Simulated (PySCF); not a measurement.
Geometry relaxation of C₅H₈O₂

The run: geometry relaxation of C₅H₈O₂. Method and program: PBE0-D3(BJ)/def2-SVP geometry optimisation from a GFN2-xTB Hessian, gas phase (PySCF 2.14.0).

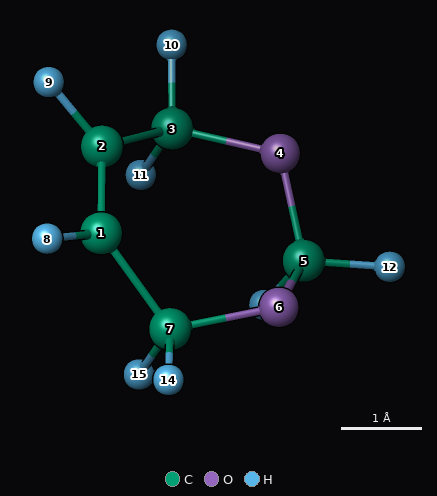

**Figure 1.** The starting structure (ball-and-stick view, seen at a tilt; atoms are numbered from 1 in the order of the input).

Input file
```
{"job": {"kind": "geom", "xc": "PBE0", "basis": "def2-SVP", "d3": "d3bj", "grid": 1, "maxiter": 40}, "charge": 0, "multiplicity": 1}
C      1.476937     0.299382     0.063463
C      1.141927    -0.982164     0.074505
C     -0.254816    -1.515417    -0.102442
O     -1.246584    -0.882048     0.681121
C     -1.574133     0.414645     0.298369
O     -0.652374     1.391117     0.661745
C      0.519282     1.445212    -0.127518
H      2.512514     0.580077     0.192416
H      1.908028    -1.731764     0.212459
H     -0.295410    -2.564836     0.196635
H     -0.531817    -1.444533    -1.170507
H     -2.494347     0.659819     0.836789
H     -1.752014     0.451582    -0.798618
H      0.999298     2.384258     0.155206
H      0.239095     1.502658    -1.195536
```

The first line tells a small driver script what to run in PySCF; the rest is the geometry in Å.

Hardware: 1 CPU thread, shared host.

Command:
```bash
OMP_NUM_THREADS=1 python <driver script> task.json out
```

What the program printed
```
step      E/eV     max force
  0     -9390.80240   0.6762
  1     -9390.84204   0.2037
  2     -9390.84699   0.3257
  3     -9390.85553   0.2575
  4     -9390.86370   0.0732
  5     -9390.86368   0.3163
  6     -9390.86833   0.1513
  7     -9390.87015   0.0531
  8     -9390.87162   0.1282
  9     -9390.87253   0.0539
 10     -9390.87274   0.0663
 11     -9390.87293   0.0411
 12     -9390.87302   0.0127
```

Trajectory as extended XYZ (Å, eV, eV/Å), 13 frames, from step=0 to step=12
```
15
Properties=species:S:1:pos:R:3:forces:R:3 step=0 energy=-9390.80240
C     1.4769    0.2994    0.0635   -0.2930   0.6040  -0.0440
C     1.1419   -0.9822    0.0745   -0.5540  -0.3860  -0.0370
C    -0.2548   -1.5154   -0.1024   -0.2220   0.4150   0.4500
O    -1.2466   -0.8820    0.6811    0.2010   0.1540  -0.2410
C    -1.5741    0.4146    0.2984    0.1580  -0.0410   0.2290
O    -0.6524    1.3911    0.6617    0.0950  -0.2440  -0.2280
C     0.5193    1.4452   -0.1275   -0.3900  -0.2440   0.4540
H     2.5125    0.5801    0.1924    0.5510   0.0400   0.0330
H     1.9080   -1.7318    0.2125    0.4620  -0.3020   0.0360
H    -0.2954   -2.5648    0.1966    0.0430  -0.2660  -0.0810
H    -0.5318   -1.4445   -1.1705   -0.0490  -0.1000  -0.1950
H    -2.4943    0.6598    0.8368   -0.1760   0.0470   0.0150
H    -1.7520    0.4516   -0.7986    0.0040   0.0000  -0.1060
H     0.9993    2.3843    0.1552    0.1680   0.2150  -0.0850
H     0.2391    1.5027   -1.1955    0.0030   0.1100  -0.1980
15
Properties=species:S:1:pos:R:3:forces:R:3 step=1 energy=-9390.84204
C     1.4633    0.3088    0.0443    0.1230   0.0570   0.0380
C     1.1250   -0.9836    0.0562    0.0780  -0.1030   0.0370
C    -0.2734   -1.5329   -0.0485    0.0010  -0.1060  -0.1740
O    -1.2619   -0.8693    0.6909    0.0120   0.0240  -0.0340
C    -1.5753    0.4149    0.2719   -0.0740   0.0220  -0.0320
O    -0.6701    1.3852    0.6748   -0.0050  -0.0370  -0.0350
C     0.5119    1.4702   -0.0738    0.0510   0.0840  -0.1720
H     2.5335    0.5625    0.0925   -0.1820  -0.0110  -0.0310
H     1.9341   -1.7279    0.1138   -0.1510   0.0980  -0.0340
H    -0.2872   -2.5805    0.2920   -0.0080   0.0790   0.0030
H    -0.5591   -1.5523   -1.1311    0.0400  -0.0100   0.1850
H    -2.5374    0.6707    0.7449    0.1040  -0.0270  -0.0450
H    -1.6874    0.4364   -0.8415    0.0190  -0.0030   0.1050
H     1.0142    2.3961    0.2488   -0.0450  -0.0600   0.0080
H     0.2653    1.6098   -1.1570    0.0380  -0.0070   0.1820
15
Properties=species:S:1:pos:R:3:forces:R:3 step=2 energy=-9390.84699
C     1.4486    0.3127    0.0164    0.1170   0.2050   0.0090
C     1.1100   -0.9799    0.0284    0.0010  -0.2340   0.0100
C    -0.2829   -1.5608   -0.0141    0.0080  -0.0650  -0.1360
O    -1.2750   -0.8640    0.6926    0.0400  -0.0190  -0.1140
C    -1.5718    0.4136    0.2389   -0.0250   0.0080   0.0110
O    -0.6838    1.3860    0.6769    0.0440  -0.0140  -0.1180
C     0.5175    1.4996   -0.0399    0.0370   0.0490  -0.1340
H     2.5243    0.5570    0.0042   -0.2470  -0.0230  -0.0180
H     1.9282   -1.7198    0.0256   -0.2020   0.1400  -0.0220
H    -0.2744   -2.5842    0.4074    0.0140   0.2230  -0.0890
H    -0.5832   -1.6649   -1.0924    0.0860   0.0080   0.3140
H    -2.5542    0.6747    0.6690    0.1430  -0.0390  -0.0720
H    -1.6342    0.4226   -0.8788    0.0080  -0.0010   0.1280
H     1.0274    2.3950    0.3642   -0.0950  -0.1980  -0.0810
H     0.2992    1.7204   -1.1203    0.0710  -0.0420   0.3120
15
Properties=species:S:1:pos:R:3:forces:R:3 step=3 energy=-9390.85553
C     1.4424    0.3157    0.0126   -0.1300  -0.0140  -0.0310
C     1.1027   -0.9788    0.0251   -0.1040   0.0720  -0.0330
C    -0.2825   -1.5677   -0.0124    0.0220   0.1400   0.2150
O    -1.2761   -0.8648    0.6843    0.0040  -0.0690  -0.0250
C    -1.5666    0.4120    0.2301    0.1230  -0.0380   0.0750
O    -0.6831    1.3845    0.6695    0.0450   0.0660  -0.0220
C     0.5214    1.5053   -0.0386   -0.0460  -0.1230   0.2190
H     2.5069    0.5633   -0.0126    0.1060  -0.0100  -0.0130
H     1.9094   -1.7166    0.0093    0.0970  -0.0420  -0.0130
H    -0.2703   -2.5783    0.4274    0.0280   0.0680  -0.0460
H    -0.5804   -1.6886   -1.0752   -0.0110  -0.0380  -0.0900
H    -2.5411    0.6720    0.6579   -0.1200   0.0280   0.0120
H    -1.6271    0.4213   -0.8797   -0.0090  -0.0010  -0.1240
H     1.0277    2.3886    0.3840   -0.0120  -0.0760  -0.0440
H     0.3125    1.7400   -1.1036    0.0050   0.0370  -0.0840
15
Properties=species:S:1:pos:R:3:forces:R:3 step=4 energy=-9390.86370
C     1.4327    0.3180   -0.0004    0.0100   0.0070  -0.0390
C     1.0930   -0.9761    0.0119    0.0060  -0.0120  -0.0390
C    -0.2871   -1.5742    0.0176    0.0350   0.0200   0.0420
O    -1.2874   -0.8607    0.6883   -0.0070  -0.0030  -0.0060
C    -1.5643    0.4112    0.2113    0.0080  -0.0050  -0.0260
O    -0.6944    1.3860    0.6740   -0.0050   0.0130   0.0010
C     0.5208    1.5138   -0.0085    0.0220  -0.0330   0.0450
H     2.5010    0.5601   -0.0798   -0.0700  -0.0150   0.0130
H     1.9053   -1.7121   -0.0581   -0.0540   0.0480   0.0120
H    -0.2582   -2.5688    0.4918    0.0170   0.0620  -0.0190
H    -0.5884   -1.7452   -1.0413    0.0130  -0.0150   0.0100
H    -2.5594    0.6762    0.5982    0.0300  -0.0100  -0.0150
H    -1.5847    0.4102   -0.9047   -0.0040  -0.0010   0.0260
H     1.0339    2.3758    0.4482   -0.0170  -0.0630  -0.0160
H     0.3327    1.7937   -1.0704    0.0170   0.0070   0.0120
15
Properties=species:S:1:pos:R:3:forces:R:3 step=5 energy=-9390.86368
C     1.4147    0.3221   -0.0300    0.0440   0.1130  -0.0340
C     1.0752   -0.9711   -0.0180   -0.0170  -0.1210  -0.0320
C    -0.2934   -1.5902    0.0562    0.0110  -0.1960  -0.1640
O    -1.3013   -0.8549    0.6888    0.0080   0.0120  -0.0450
C    -1.5584    0.4095    0.1791   -0.0590   0.0160  -0.0480
O    -0.7091    1.3877    0.6751   -0.0070  -0.0090  -0.0400
C     0.5234    1.5316    0.0300    0.1010   0.1550  -0.1650
H     2.4805    0.5567   -0.1693   -0.1330   0.0020   0.0260
H     1.8885   -1.7007   -0.1484   -0.1170   0.0660   0.0250
H    -0.2346   -2.5546    0.5988    0.0010   0.2190  -0.1030
H    -0.6045   -1.8501   -0.9929    0.0910   0.0730   0.2940
H    -2.5738    0.6792    0.5164    0.1360  -0.0360  -0.0370
H    -1.5293    0.3954   -0.9392    0.0010   0.0000   0.1260
H     1.0483    2.3541    0.5550   -0.1050  -0.1900  -0.0930
H     0.3692    1.8933   -1.0234    0.0450  -0.1020   0.2890
15
Properties=species:S:1:pos:R:3:forces:R:3 step=6 energy=-9390.86833
C     1.4191    0.3203   -0.0222   -0.0150   0.0030   0.0110
C     1.0802   -0.9720   -0.0105   -0.0170   0.0050   0.0130
C    -0.2895   -1.5800    0.0454   -0.0120  -0.0630  -0.1370
O    -1.2967   -0.8560    0.6892   -0.0030   0.0380   0.0030
C    -1.5596    0.4100    0.1894   -0.0620   0.0190  -0.0180
O    -0.7053    1.3878    0.6752   -0.0290  -0.0380   0.0030
C     0.5216    1.5207    0.0196    0.0170   0.0550  -0.1370
H     2.4823    0.5585   -0.1401    0.0100   0.0220  -0.0010
H     1.8895   -1.7029   -0.1195   -0.0010  -0.0210  -0.0020
H    -0.2378   -2.5503    0.5599    0.0020  -0.0260   0.0430
H    -0.5956   -1.8102   -1.0035    0.0150   0.0090   0.0690
H    -2.5686    0.6777    0.5394    0.0650  -0.0160  -0.0140
H    -1.5452    0.3994   -0.9273    0.0070   0.0000   0.0560
H     1.0435    2.3511    0.5163    0.0140   0.0240   0.0460
H     0.3576    1.8537   -1.0334    0.0100  -0.0120   0.0660
15
Properties=species:S:1:pos:R:3:forces:R:3 step=7 energy=-9390.87015
C     1.4138    0.3219   -0.0282    0.0480   0.0160  -0.0160
C     1.0747   -0.9709   -0.0162    0.0350  -0.0360  -0.0160
C    -0.2912   -1.5866    0.0520   -0.0020  -0.0110  -0.0030
O    -1.2999   -0.8548    0.6871    0.0060  -0.0010  -0.0050
C    -1.5583    0.4095    0.1807   -0.0060   0.0010  -0.0060
O    -0.7088    1.3880    0.6726    0.0070   0.0000  -0.0050
C     0.5234    1.5273    0.0258    0.0050   0.0180  -0.0050
H     2.4773    0.5597   -0.1618   -0.0500  -0.0020   0.0130
H     1.8845   -1.7017   -0.1409   -0.0410   0.0270   0.0120
H    -0.2332   -2.5480    0.5864    0.0000   0.0250  -0.0040
H    -0.5977   -1.8338   -0.9903   -0.0030  -0.0170   0.0090
H    -2.5682    0.6776    0.5228    0.0090  -0.0040  -0.0050
H    -1.5350    0.3964   -0.9345    0.0050  -0.0010   0.0190
H     1.0463    2.3472    0.5437   -0.0180  -0.0280  -0.0060
H     0.3682    1.8763   -1.0212    0.0060   0.0140   0.0180
15
Properties=species:S:1:pos:R:3:forces:R:3 step=8 energy=-9390.87162
C     1.4019    0.3251   -0.0485    0.0060   0.0470  -0.0080
C     1.0628   -0.9681   -0.0373   -0.0140  -0.0520  -0.0100
C    -0.2947   -1.5980    0.0709    0.0030  -0.0430   0.0070
O    -1.3061   -0.8518    0.6851    0.0010  -0.0160  -0.0200
C    -1.5527    0.4082    0.1617    0.0000   0.0000  -0.0190
O    -0.7156    1.3888    0.6713    0.0040   0.0140  -0.0180
C     0.5258    1.5392    0.0449    0.0200   0.0220   0.0130
H     2.4610    0.5615   -0.2098   -0.0140  -0.0040   0.0030
H     1.8695   -1.6960   -0.1907   -0.0160   0.0170   0.0050
H    -0.2184   -2.5363    0.6493    0.0010   0.1080  -0.0690
H    -0.6083   -1.8977   -0.9581    0.0230   0.0130   0.0810
H    -2.5717    0.6783    0.4756    0.0220  -0.0060  -0.0050
H    -1.5009    0.3882   -0.9525   -0.0010   0.0000   0.0330
H     1.0535    2.3310    0.6056   -0.0460  -0.0860  -0.0580
H     0.3895    1.9356   -0.9895    0.0120  -0.0120   0.0650
15
Properties=species:S:1:pos:R:3:forces:R:3 step=9 energy=-9390.87253
C     1.4001    0.3253   -0.0514    0.0250   0.0220  -0.0130
C     1.0610   -0.9679   -0.0393    0.0070  -0.0190  -0.0090
C    -0.2946   -1.5976    0.0753   -0.0030   0.0010  -0.0050
O    -1.3077   -0.8511    0.6851    0.0010  -0.0060  -0.0080
C    -1.5527    0.4076    0.1581    0.0090  -0.0060   0.0020
O    -0.7182    1.3890    0.6698    0.0130   0.0110  -0.0110
C     0.5258    1.5388    0.0488    0.0020   0.0240  -0.0130
H     2.4583    0.5622   -0.2207   -0.0310  -0.0070   0.0100
H     1.8666   -1.6955   -0.1990   -0.0130   0.0120   0.0050
H    -0.2154   -2.5307    0.6562    0.0030   0.0270  -0.0090
H    -0.6077   -1.9041   -0.9497    0.0040  -0.0010   0.0190
H    -2.5723    0.6780    0.4671   -0.0020  -0.0010   0.0010
H    -1.4965    0.3855   -0.9548    0.0010   0.0000   0.0030
H     1.0538    2.3242    0.6151   -0.0230  -0.0430  -0.0230
H     0.3949    1.9442   -0.9824    0.0060  -0.0140   0.0500
15
Properties=species:S:1:pos:R:3:forces:R:3 step=10 energy=-9390.87274
C     1.3960    0.3267   -0.0577   -0.0250  -0.0250   0.0070
C     1.0570   -0.9665   -0.0488    0.0100  -0.0100  -0.0080
C    -0.2950   -1.5989    0.0813   -0.0080  -0.0430  -0.0090
O    -1.3103   -0.8489    0.6826    0.0080  -0.0110  -0.0010
C    -1.5506    0.4085    0.1512    0.0010   0.0070   0.0010
O    -0.7208    1.3903    0.6702   -0.0150  -0.0120   0.0040
C     0.5258    1.5404    0.0565   -0.0120  -0.0380   0.0170
H     2.4512    0.5635   -0.2337    0.0330   0.0080  -0.0090
H     1.8607   -1.6935   -0.2209   -0.0150   0.0140   0.0090
H    -0.2072   -2.5208    0.6795   -0.0020   0.0280  -0.0200
H    -0.6105   -1.9279   -0.9366    0.0100   0.0130   0.0360
H    -2.5735    0.6785    0.4495   -0.0020   0.0040   0.0040
H    -1.4833    0.3852   -0.9607   -0.0020   0.0000  -0.0050
H     1.0552    2.3137    0.6321    0.0240   0.0350   0.0330
H     0.4009    1.9578   -0.9666   -0.0040   0.0300  -0.0590
15
Properties=species:S:1:pos:R:3:forces:R:3 step=11 energy=-9390.87293
C     1.3915    0.3272   -0.0672   -0.0150   0.0070   0.0020
C     1.0528   -0.9661   -0.0552   -0.0260   0.0220   0.0100
C    -0.2961   -1.6017    0.0890    0.0100  -0.0010   0.0070
O    -1.3123   -0.8485    0.6837   -0.0050   0.0130   0.0020
C    -1.5492    0.4064    0.1442   -0.0120   0.0000  -0.0080
O    -0.7245    1.3903    0.6670    0.0030  -0.0010  -0.0030
C     0.5265    1.5435    0.0625    0.0210   0.0350  -0.0050
H     2.4453    0.5638   -0.2557    0.0090   0.0020   0.0000
H     1.8546   -1.6912   -0.2338    0.0250  -0.0230  -0.0080
H    -0.2018   -2.5147    0.6977    0.0010  -0.0070   0.0040
H    -0.6133   -1.9443   -0.9218   -0.0040  -0.0060  -0.0160
H    -2.5751    0.6779    0.4324    0.0100  -0.0040   0.0020
H    -1.4725    0.3781   -0.9671   -0.0040   0.0010   0.0060
H     1.0584    2.3038    0.6581   -0.0170  -0.0240  -0.0230
H     0.4113    1.9834   -0.9557    0.0040  -0.0150   0.0310
15
Properties=species:S:1:pos:R:3:forces:R:3 step=12 energy=-9390.87302
C     1.3936    0.3269   -0.0624    0.0030   0.0000  -0.0030
C     1.0547   -0.9663   -0.0513    0.0020  -0.0010  -0.0020
C    -0.2955   -1.6008    0.0854   -0.0050   0.0020  -0.0050
O    -1.3115   -0.8488    0.6829    0.0040  -0.0060   0.0000
C    -1.5505    0.4073    0.1473    0.0080  -0.0020   0.0060
O    -0.7231    1.3902    0.6674    0.0060   0.0030   0.0000
C     0.5266    1.5423    0.0594   -0.0060   0.0000  -0.0060
H     2.4487    0.5635   -0.2459   -0.0020   0.0000   0.0020
H     1.8578   -1.6924   -0.2267    0.0000   0.0010   0.0020
H    -0.2047   -2.5181    0.6883    0.0000   0.0000   0.0030
H    -0.6112   -1.9363   -0.9290    0.0010   0.0020   0.0040
H    -2.5739    0.6780    0.4421   -0.0120   0.0030   0.0030
H    -1.4801    0.3814   -0.9641    0.0000   0.0000  -0.0110
H     1.0568    2.3088    0.6463    0.0000   0.0000   0.0030
H     0.4078    1.9723   -0.9616    0.0000  -0.0010   0.0050
```

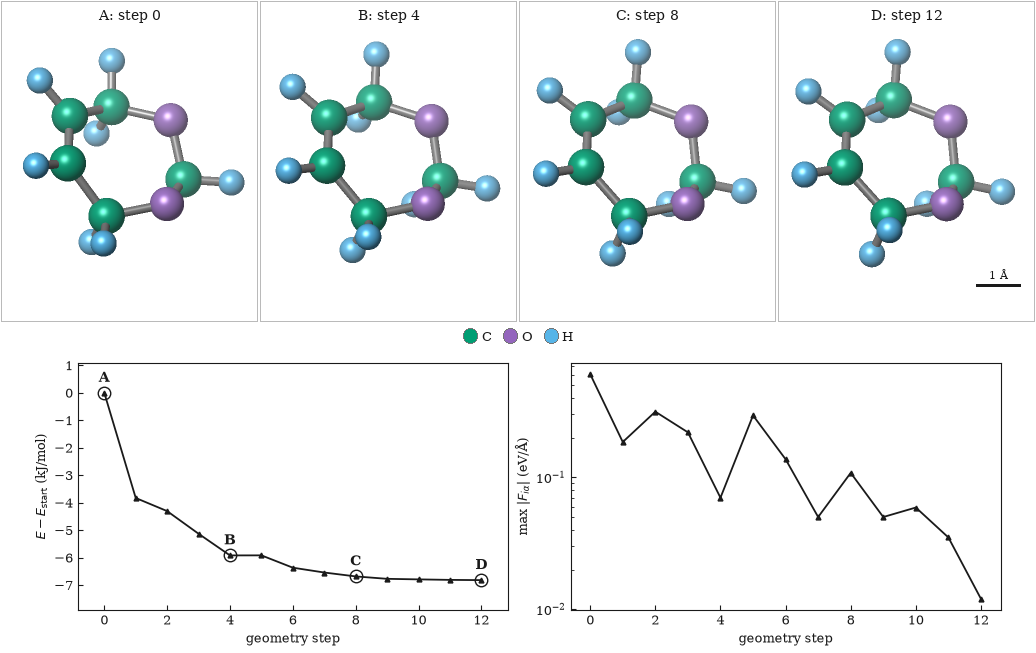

**Figure 2.** Frames of the relaxation (ball-and-stick view, seen at a tilt) above the curves, on which the letters mark them (steps are counted from 0).

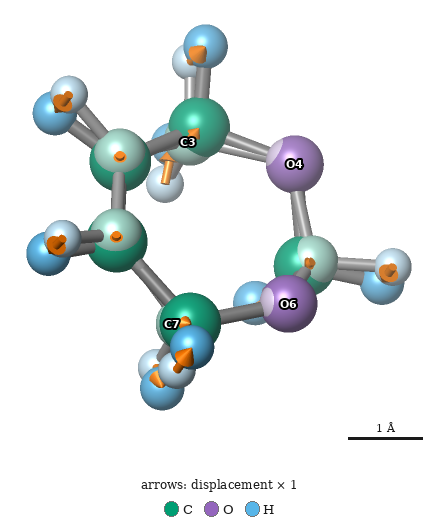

**Figure 3.** Start (faint) and end (solid) with the displacements as orange arrows, at true length (ball-and-stick view, seen at a tilt). The two geometries are laid on each other by the best rigid fit. After 12 geometry steps the energy has fallen by 6.81 kJ/mol. The largest force component goes from 0.6 to 0.012 eV/Å. The largest moves after the best rigid fit, 0.55 Å, are those of H11 and H15. Largest moves by element: H 0.55 Å, C 0.21 Å, O 0.07 Å. Among the contacts that change: C1–H8 1.081 → 1.097 Å, C3–O4 1.414 → 1.398 Å, C1–C2 1.325 → 1.337 Å, C3–H10 1.092 → 1.101 Å. Among the angles that change: C2–C1–C7 125.2° → 129.6°, H14–C7–H15 108.5° → 105.7°, C2–C1–H8 119.5° → 117.0°. (Atoms are counted from 1 in the order of the input.)

Results in brief

| quantity | value |
| --- | --- |
| outcome | converged |
| total energy | −345.108221 hartree |
| wall time | 3.8 min |
| peak memory | 0.6 GiB |

Hardware used: one thread of AMD EPYC. The machine was shared with other jobs.
